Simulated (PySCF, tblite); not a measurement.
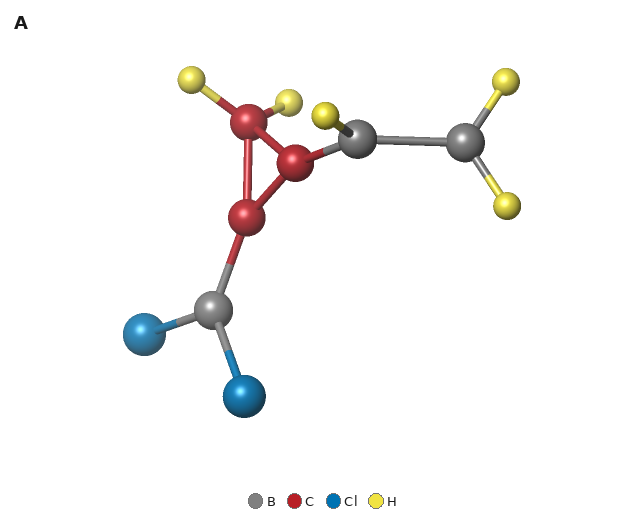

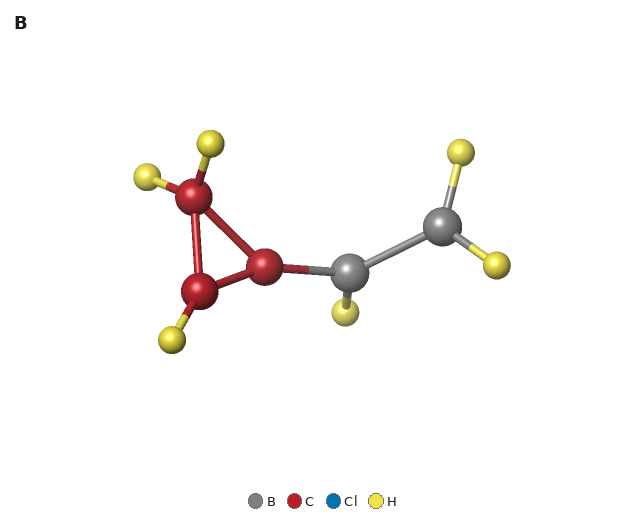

Two related species, optimised with GFN2-xTB; properties computed with PySCF 2.14.0. Both: charge 0, singlet.

**What are A and B?**

A is C3H5B3Cl2 (BBC1=C(B(Cl)Cl)C1), B is C3H6B2 (BBC1=CC1).

Compare them. With ωB97X-D/def2-SVPD: dipole moment (D), HOMO–LUMO gap (eV), HOMO energy (Kohn–Sham orbital) (eV), lowest vertical singlet excitation (eV), mean static polarisability (bohr³).

| quantity | A | B |
| --- | --- | --- |
| dipole moment (D) | 2.61 | 0.31 |
| HOMO–LUMO gap (eV) | 8.48 | 8.85 |
| HOMO energy (Kohn–Sham orbital) (eV) | −9.20 | −8.73 |
| lowest vertical singlet excitation (eV) | 4.45 | 4.26 |
| mean static polarisability (bohr³) | 108.3 | 63.3 |

Each is one conformer, and GFN2-xTB frequency runs at these geometries show minima.

The geometry is semi-empirical. Around B such bond lengths and angles can be off by a tenth of an ångström or more and by several degrees, and values that hang on the shape move with them.

Wall time of the runs with 11 to 13 atoms in the input: TDDFT wB97X-D/def2-SVPD in PySCF (2 runs), 30 to 76 s each. They ran on one thread of Arm Neoverse N1. Each time covers all that its run computed. The hosts were shared, so the times are rough.
